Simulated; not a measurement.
C₃H₉FGeS₃: molecular dynamics (part 4 of 4)

C₃H₉FGeS₃; RKS PBE-d3bj/def2-SVP. The geometry comes from this level: PBE0-D4/def2-TZVP.

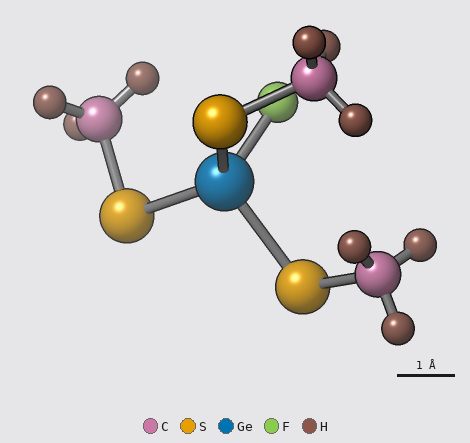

Fig. 1: The geometry at step 44 of the log (ball-and-stick view, seen at a tilt).

## Trajectory as extended XYZ, continued
```
17
Properties=species:S:1:pos:R:3:forces:R:3 step=39 time_fs=39.0 energy=-94950.44054 temperature=587.8
C    -0.9678   -2.7651   -1.8606   -2.1137  -1.3787   0.0681
S    -0.8208   -1.1639   -2.7071    0.5326   0.7693   1.3741
Ge   -0.2865   -0.0505   -0.7486   -0.7850   0.4746   0.7350
F    -1.3371   -0.5843    0.6675   -0.0552   0.0516  -1.2101
S     1.5730   -0.3569    0.5367    0.1444   0.2093  -0.4462
C     0.9389    0.1915    2.1784    2.4221  -0.5634   1.4071
S    -0.9476    2.0740   -1.2638    0.1577  -0.5188  -0.2448
C    -0.3211    3.1251    0.0691    0.0348   1.6511   1.9115
H    -1.4249   -2.7001   -0.7947    0.8740   0.0681  -1.2820
H    -1.7852   -3.3261   -2.4755    1.1824   0.5372   0.7833
H    -0.0239   -3.3495   -1.9119   -0.1582   0.1046   0.2379
H     0.0119   -0.3343    2.4392   -0.2582   0.2566   0.0094
H     0.9642    1.2963    2.2873   -0.5832  -0.1431  -0.1900
H     1.7947   -0.1395    2.9456   -1.4792   0.2882  -1.4080
H    -1.0994    3.2296    0.9604    1.3088  -0.4234  -1.4262
H    -0.2069    4.2316   -0.3179   -0.0164  -1.8194   0.3278
H     0.6941    2.7729    0.5017   -1.2077   0.4361  -0.6469
17
Properties=species:S:1:pos:R:3:forces:R:3 step=40 time_fs=40.0 energy=-94950.49787 temperature=615.0
C    -0.9741   -2.7640   -1.8632   -3.3543  -0.6267  -0.0065
S    -0.8229   -1.1610   -2.7046    0.5556   0.7780   1.3718
Ge   -0.2840   -0.0555   -0.7495   -0.7416   0.6413   0.7169
F    -1.3337   -0.5857    0.6653   -0.0706   0.0334  -1.1713
S     1.5800   -0.3580    0.5439    0.0634   0.1900  -0.5351
C     0.9331    0.1971    2.1779    2.9143  -0.6359   1.3994
S    -0.9504    2.0805   -1.2674    0.1788  -0.6899  -0.2651
C    -0.3271    3.1278    0.0756   -0.0586   1.5350   0.5075
H    -1.4285   -2.7155   -0.8013    0.8571   0.1380  -1.1566
H    -1.8037   -3.2984   -2.4793    1.1221   0.4378   0.7504
H    -0.0780   -3.3423   -1.9390    1.1273  -0.6679   0.1807
H     0.0117   -0.3307    2.4316   -0.4125   0.2155   0.1023
H     0.9825    1.2980    2.2749   -0.6866  -0.0072  -0.1398
H     1.8076   -0.1289    2.9459   -1.7001   0.2943  -1.4775
H    -1.0886    3.2207    0.9030    0.4719  -0.3294  -0.3141
H    -0.2273    4.2208   -0.3184    0.1246  -1.5664   0.2826
H     0.6548    2.7661    0.4818   -0.3909   0.2601  -0.2455
17
Properties=species:S:1:pos:R:3:forces:R:3 step=41 time_fs=41.0 energy=-94950.47924 temperature=606.4
C    -0.9831   -2.7634   -1.8658   -3.8677   0.1247  -0.1800
S    -0.8248   -1.1578   -2.7017    0.5761   0.7796   1.3636
Ge   -0.2816   -0.0604   -0.7502   -0.6915   0.8015   0.7035
F    -1.3304   -0.5871    0.6624   -0.0915   0.0128  -1.1295
S     1.5871   -0.3591    0.5511   -0.0171   0.1678  -0.6329
C     0.9297    0.2022    2.1786    2.9500  -0.6541   1.1890
S    -0.9532    2.0867   -1.2710    0.1988  -0.8526  -0.2867
C    -0.3332    3.1318    0.0824    0.1178   1.1519  -1.4247
H    -1.4239   -2.7295   -0.8190    0.6874   0.2161  -0.6929
H    -1.8115   -3.2664   -2.4758    0.7937   0.1938   0.5279
H    -0.1215   -3.3415   -1.9644    2.1091  -1.2944   0.0778
H     0.0075   -0.3249    2.4250   -0.4461   0.2218   0.1466
H     0.9943    1.2996    2.2612   -0.7576   0.1279  -0.0971
H     1.8043   -0.1155    2.9320   -1.6167   0.2028  -1.2833
H    -1.0733    3.2087    0.8424   -0.9700  -0.1918   1.3410
H    -0.2466    4.1950   -0.3161    0.2836  -0.9296   0.1010
H     0.6117    2.7618    0.4595    0.7416  -0.0782   0.2765
17
Properties=species:S:1:pos:R:3:forces:R:3 step=42 time_fs=42.0 energy=-94950.38152 temperature=562.6
C    -0.9952   -2.7627   -1.8686   -2.9845   0.3931  -0.5620
S    -0.8266   -1.1544   -2.6983    0.5905   0.7772   1.3475
Ge   -0.2793   -0.0652   -0.7509   -0.6339   0.9512   0.6966
F    -1.3271   -0.5885    0.6590   -0.1179  -0.0093  -1.0855
S     1.5941   -0.3601    0.5580   -0.0971   0.1460  -0.7382
C     0.9286    0.2068    2.1802    2.4622  -0.5796   0.7543
S    -0.9559    2.0927   -1.2747    0.2208  -1.0039  -0.3123
C    -0.3392    3.1367    0.0882    0.4328   0.4559  -3.1174
H    -1.4127   -2.7415   -0.8434    0.3768   0.2907   0.1029
H    -1.8117   -3.2325   -2.4674    0.1933  -0.1799   0.1141
H    -0.1447   -3.3530   -1.9891    2.1130  -1.2990   0.0474
H    -0.0009   -0.3171    2.4197   -0.3394   0.2825   0.1394
H     0.9989    1.3025    2.2465   -0.7945   0.2226  -0.0645
H     1.7855   -0.1001    2.9057   -1.1832   0.0053  -0.7972
H    -1.0672    3.1948    0.7945   -2.4969  -0.0856   2.9380
H    -0.2632    4.1602   -0.3129    0.4419   0.0875  -0.2256
H     0.5755    2.7567    0.4399    1.8162  -0.4547   0.7626
17
Properties=species:S:1:pos:R:3:forces:R:3 step=43 time_fs=43.0 energy=-94950.33966 temperature=543.0
C    -1.0098   -2.7616   -1.8719   -0.9282   0.1313  -1.1204
S    -0.8282   -1.1508   -2.6946    0.5977   0.7653   1.3216
Ge   -0.2770   -0.0699   -0.7515   -0.5692   1.0890   0.6940
F    -1.3239   -0.5899    0.6550   -0.1499  -0.0322  -1.0383
S     1.6011   -0.3610    0.5648   -0.1757   0.1281  -0.8458
C     0.9295    0.2109    2.1824    1.3941  -0.3219   0.0054
S    -0.9585    2.0984   -1.2786    0.2473  -1.1457  -0.3461
C    -0.3449    3.1420    0.0914    0.1889  -0.5748  -3.1667
H    -1.3979   -2.7508   -0.8668    0.0065   0.3436   1.0717
H    -1.8101   -3.2002   -2.4578   -0.5902  -0.6262  -0.4265
H    -0.1478   -3.3771   -2.0134    1.1932  -0.6690   0.1521
H    -0.0126   -0.3065    2.4158   -0.1310   0.3669   0.0970
H     0.9958    1.3075    2.2312   -0.7915   0.2389  -0.0364
H     1.7553   -0.0847    2.8718   -0.3105  -0.3232   0.0454
H    -1.0851    3.1800    0.7747   -2.7716  -0.0763   3.2413
H    -0.2756    4.1262   -0.3119    0.5697   1.3073  -0.6332
H     0.5568    2.7472    0.4274    2.2204  -0.6009   0.9848
17
Properties=species:S:1:pos:R:3:forces:R:3 step=44 time_fs=44.0 energy=-94950.36627 temperature=554.5
C    -1.0251   -2.7605   -1.8760    1.1552  -0.3262  -1.5558
S    -0.8297   -1.1469   -2.6904    0.5993   0.7352   1.2813
Ge   -0.2748   -0.0744   -0.7520   -0.4981   1.2149   0.6916
F    -1.3208   -0.5913    0.6505   -0.1869  -0.0556  -0.9851
S     1.6081   -0.3620    0.5713   -0.2518   0.1164  -0.9472
C     0.9315    0.2148    2.1847   -0.1298   0.1590  -1.0425
S    -0.9611    2.1038   -1.2825    0.2802  -1.2747  -0.3768
C    -0.3504    3.1468    0.0921   -0.6850  -1.6858  -1.5083
H    -1.3830   -2.7568   -0.8800   -0.2559   0.3588   1.7860
H    -1.8141   -3.1739   -2.4522   -1.2783  -0.9947  -0.8843
H    -0.1395   -3.4076   -2.0363    0.0468   0.1342   0.3130
H    -0.0256   -0.2924    2.4129    0.1021   0.4245   0.0451
H     0.9851    1.3147    2.2154   -0.7379   0.1615  -0.0011
H     1.7221   -0.0723    2.8383    0.9433  -0.7598   1.1867
H    -1.1295    3.1645    0.7860   -1.4022  -0.0648   2.0481
H    -0.2825    4.1046   -0.3169    0.6247   2.2007  -0.9002
H     0.5592    2.7320    0.4245    1.6742  -0.3435   0.8494
17
Properties=species:S:1:pos:R:3:forces:R:3 step=46 time_fs=46.0 energy=-94950.37896 temperature=567.6
C    -1.0521   -2.7594   -1.8881    2.0965  -1.2999  -1.2131
S    -0.8320   -1.1384   -2.6809    0.5873   0.6161   1.1313
Ge   -0.2707   -0.0830   -0.7527   -0.3378   1.4322   0.6740
F    -1.3147   -0.5942    0.6400   -0.2736  -0.1051  -0.8526
S     1.6218   -0.3637    0.5834   -0.3955   0.1125  -1.1008
C     0.9341    0.2234    2.1859   -1.7250   0.8820  -2.0658
S    -0.9660    2.1134   -1.2907    0.3629  -1.4495  -0.3489
C    -0.3637    3.1520    0.0913   -1.3773  -1.8806   1.1242
H    -1.3606   -2.7586   -0.8553   -0.1005   0.2911   0.9837
H    -1.8609   -3.1508   -2.4674   -1.0641  -0.8701  -0.5790
H    -0.1296   -3.4589   -2.0721   -1.2840   1.0923   0.4760
H    -0.0470   -0.2520    2.4078    0.3354   0.3085  -0.0096
H     0.9436    1.3326    2.1844   -0.4577  -0.1357   0.1186
H     1.6930   -0.0727    2.8146    2.0609  -1.0408   2.2719
H    -1.2420    3.1326    0.8528    1.6182   0.1989  -0.5582
H    -0.2789    4.1242   -0.3514    0.4221   1.1829  -0.1955
H     0.6019    2.6965    0.4395   -0.4678   0.6654   0.1439
17
Properties=species:S:1:pos:R:3:forces:R:3 step=47 time_fs=47.0 energy=-94950.38822 temperature=572.1
C    -1.0631   -2.7602   -1.8958    1.2394  -1.6701  -0.7017
S    -0.8329   -1.1339   -2.6757    0.5691   0.5285   1.0211
Ge   -0.2686   -0.0870   -0.7529   -0.2507   1.5263   0.6564
F    -1.3119   -0.5958    0.6341   -0.3218  -0.1313  -0.7716
S     1.6286   -0.3645    0.5890   -0.4629   0.1186  -1.1406
C     0.9335    0.2287    2.1841   -0.7775   0.6347  -1.2660
S    -0.9683    2.1176   -1.2950    0.4055  -1.4911  -0.2885
C    -0.3720    3.1522    0.0919   -1.1112  -1.1106   1.2835
H    -1.3517   -2.7551   -0.8250    0.0942   0.2293  -0.0968
H    -1.9016   -3.1527   -2.4851   -0.2910  -0.4777   0.0481
H    -0.1409   -3.4706   -2.0834   -1.3956   1.1817   0.4459
H    -0.0531   -0.2269    2.4052    0.2667   0.1240   0.0010
H     0.9154    1.3403    2.1702   -0.2513  -0.2334   0.1888
H     1.7079   -0.0882    2.8349    0.9959  -0.5084   1.4286
H    -1.2811    3.1187    0.8835    2.2590   0.3364  -1.1559
H    -0.2703    4.1557   -0.3742    0.2187  -0.0432   0.4650
H     0.6216    2.6858    0.4509   -1.1866   0.9861  -0.1174
17
Properties=species:S:1:pos:R:3:forces:R:3 step=48 time_fs=48.0 energy=-94950.32565 temperature=544.6
C    -1.0731   -2.7623   -1.9041    0.1836  -1.7531  -0.2126
S    -0.8336   -1.1293   -2.6701    0.5411   0.4224   0.8949
Ge   -0.2666   -0.0909   -0.7530   -0.1620   1.6148   0.6364
F    -1.3092   -0.5974    0.6277   -0.3724  -0.1582  -0.6816
S     1.6351   -0.3653    0.5943   -0.5246   0.1290  -1.1513
C     0.9322    0.2345    2.1812    0.4766   0.2111  -0.2357
S    -0.9704    2.1213   -1.2994    0.4427  -1.5139  -0.2132
C    -0.3812    3.1515    0.0935   -0.7642  -0.3799   1.1211
H    -1.3419   -2.7495   -0.7956    0.1976   0.1580  -1.0189
H    -1.9453   -3.1593   -2.5025    0.4577  -0.1002   0.6191
H    -0.1656   -3.4710   -2.0904   -1.1823   1.0295   0.3463
H    -0.0568   -0.2005    2.4026    0.1149  -0.1078   0.0295
H     0.8848    1.3458    2.1578   -0.0288  -0.2484   0.2478
H     1.7323   -0.1085    2.8690   -0.3100   0.1575   0.3200
H    -1.2986    3.1080    0.9032    2.4505   0.4333  -1.4086
H    -0.2597    4.1868   -0.3926    0.0146  -1.0031   0.9732
H     0.6299    2.6847    0.4611   -1.5351   1.1090  -0.2664
17
Properties=species:S:1:pos:R:3:forces:R:3 step=49 time_fs=49.0 energy=-94950.24993 temperature=511.3
C    -1.0830   -2.7659   -1.9125   -0.8620  -1.4449   0.2058
S    -0.8342   -1.1244   -2.6642    0.5049   0.3000   0.7581
Ge   -0.2647   -0.0945   -0.7530   -0.0733   1.7012   0.6184
F    -1.3068   -0.5991    0.6210   -0.4255  -0.1860  -0.5854
S     1.6416   -0.3661    0.5992   -0.5781   0.1415  -1.1399
C     0.9313    0.2405    2.1782    1.3668  -0.1538   0.5396
S    -0.9725    2.1246   -1.3039    0.4721  -1.5284  -0.1320
C    -0.3910    3.1505    0.0960   -0.4278   0.1582   0.8066
H    -1.3301   -2.7423   -0.7759    0.1938   0.0841  -1.5870
H    -1.9846   -3.1668   -2.5139    0.9752   0.1712   0.9871
H    -0.2017   -3.4615   -2.0942   -0.6306   0.6136   0.1731
H    -0.0593   -0.1750    2.4003   -0.0437  -0.3385   0.0582
H     0.8538    1.3489    2.1478    0.1876  -0.1872   0.2866
H     1.7538   -0.1274    2.9061   -1.2425   0.6821  -0.5396
H    -1.2927    3.1014    0.9094    2.2857   0.4862  -1.3913
H    -0.2488    4.2083   -0.4017   -0.1610  -1.5499   1.2527
H     0.6236    2.6941    0.4688   -1.5415   1.0507  -0.3109
17
Properties=species:S:1:pos:R:3:forces:R:3 step=50 time_fs=50.0 energy=-94950.25691 temperature=516.7
C    -1.0936   -2.7706   -1.9208   -1.8582  -0.7443   0.5436
S    -0.8346   -1.1195   -2.6581    0.4623   0.1659   0.6139
Ge   -0.2627   -0.0979   -0.7530    0.0150   1.7880   0.6063
F    -1.3045   -0.6009    0.6140   -0.4810  -0.2154  -0.4862
S     1.6479   -0.3668    0.6038   -0.6220   0.1542  -1.1193
C     0.9315    0.2464    2.1755    1.7406  -0.4103   0.9952
S    -0.9744    2.1274   -1.3084    0.4945  -1.5387  -0.0455
C    -0.4012    3.1497    0.0992   -0.0796   0.5267   0.2846
H    -1.3165   -2.7342   -0.7714    0.1072   0.0151  -1.7740
H    -2.0146   -3.1727   -2.5159    1.2095   0.3197   1.1300
H    -0.2439   -3.4462   -2.0962    0.2464  -0.0635  -0.0708
H    -0.0623   -0.1528    2.3986   -0.1294  -0.5196   0.0653
H     0.8246    1.3503    2.1405    0.3790  -0.0801   0.3024
H     1.7635   -0.1398    2.9382   -1.7124   1.0007  -1.0503
H    -1.2649    3.0995    0.9023    1.7308   0.4915  -1.0607
H    -0.2395    4.2151   -0.3988   -0.2958  -1.7100   1.3160
H     0.6025    2.7136    0.4736   -1.2068   0.8202  -0.2503
```

This output came from the following input.

## The input
```yaml
crystal:
  periodic: [false, false, false]
  atoms:
    - {symbol: C, position_ang: [-0.620519, -2.838189, -1.714428]}
    - {symbol: S, position_ang: [-0.658007, -1.198473, -2.497602]}
    - {symbol: Ge, position_ang: [-0.443889, 0.023406, -0.696884]}
    - {symbol: F, position_ang: [-1.592673, -0.554686, 0.494377]}
    - {symbol: S, position_ang: [1.505371, -0.290719, 0.294071]}
    - {symbol: C, position_ang: [1.041877, -0.096239, 2.040156]}
    - {symbol: S, position_ang: [-0.913415, 2.098987, -1.230419]}
    - {symbol: C, position_ang: [0.010684, 2.993585, 0.049131]}
    - {symbol: H, position_ang: [-1.473281, -2.969444, -1.051042]}
    - {symbol: H, position_ang: [-0.678902, -3.561808, -2.527107]}
    - {symbol: H, position_ang: [0.310274, -2.986030, -1.168151]}
    - {symbol: H, position_ang: [0.155564, -0.681915, 2.271866]}
    - {symbol: H, position_ang: [0.875331, 0.950104, 2.292111]}
    - {symbol: H, position_ang: [1.886771, -0.471126, 2.617486]}
    - {symbol: H, position_ang: [-0.498411, 2.938888, 1.010491]}
    - {symbol: H, position_ang: [0.046682, 4.033288, -0.275296]}
    - {symbol: H, position_ang: [1.027444, 2.609971, 0.131442]}
basis:
  gaussian: {orbitals: def2-SVP}
hamiltonian: {xc: {name: PBE}, dispersion: d3bj}
md: {timestep: 1 fs, n_steps: 50, ensemble: nvt_nose_hoover, temperature: 1000, initial_velocities: maxwell_boltzmann, seed: 112}
```

Command:
```bash
dft run in.yaml --threads 5 --pin off --events-out ev --progress --plain --max-ram 66560MiB --backend cuda --devices 0, --max-vram 37GiB
```

## Key numbers

| quantity | value |
| --- | --- |
| outcome | finished |
| mean temperature over the second half | 574 K |
| trajectory | 50 steps, 50 fs |
| ensemble | nvt_nose_hoover |
| temperature in the input | 1000 K |
| time step | 1 fs |
| potential energy (last step) | −94950.2570 eV |
| mean-field energy (last step) | −94949.7329 eV |
| dispersion energy (last step) | −0.5240 eV |
| SCF solution under orbital rotations (last step) | stable |
| largest force (length of the vector) (last step) | 2.244 eV/Å |
| dipole moment (last step) | 1.32 D |
| hardware | 5 CPU threads and a GPU, shared host |
| wall time | 2.1 min (CPU time 1.7 min) |
| peak memory | 0.85 GiB |

## Remarks

So short a trajectory is not equilibrated. The mean temperature stays far from the 1000 K of the thermostat over the second half: the run isn't equilibrated.

Hardware: one NVIDIA H100 GPU, with 5 threads of AMD EPYC 7R13. The machine and GPU were shared with other jobs. The program was a development build.
